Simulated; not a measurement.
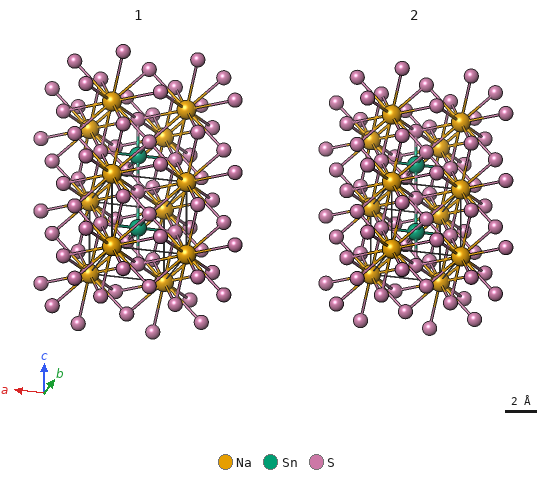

Two geometries of crystalline NaSnS$_{3}$ (built on the cubic perovskite type) (coarse preliminary run), drawn at one scale. One is the start of a relaxation, the other its converged end. A ball-and-stick model of the cell of the calculation, repeated 1 × 1 × 2 with one cell outlined, seen from a free direction.

The calculation used DFT PBE, scalar-relativistic, plane waves, PAW. Set-up: plane-wave cutoff 420 eV; k-point mesh 4 × 4 × 4; occupations gaussian; smearing width 0.1 eV; no spin polarisation; cell and atoms relaxed; force threshold 0.04 eV/Å; at most 70 steps.

> Which geometry has the lower energy?

Structure 1 is the relaxed one. Case: cubic perovskite type (Pm-3m, No. 221). After 3 accepted moves (4 points after the start) the energy has fallen by 1.200 eV per cell of the calculation. All forces vanish by symmetry, so only the cell relaxes. Pressure: 17.65 GPa at the start and 0.21 GPa at the end. At 1 point the geometry stayed and the basis and grid were re-selected for the new cell (energy shift of 9.3 meV per cell of the calculation at most each time). No atom moves by more than 0.005 Å relative to the cell. The volume changes by +25.6 %, with a = b = c 4.701 → 5.072 Å (+7.9 %). Near-neighbour distances that change, for instance: Na–S 3.324 → 3.586 Å, S–Sn 2.350 → 2.536 Å. The space group stays Pm-3m (No. 221).

The PBE cell relaxation behind this (5 atoms in its input) took 7.8 s (wall time) on one thread of Intel Xeon Platinum 8488C (Sapphire Rapids), with a peak memory of 0.45 GiB. The command was `dft run input.yaml --threads 1 --pin off --max-ram 2560MiB --backend cpu --events-out ev --progress --plain --runs-dir out`. The host was shared with other jobs. The program was a development build.
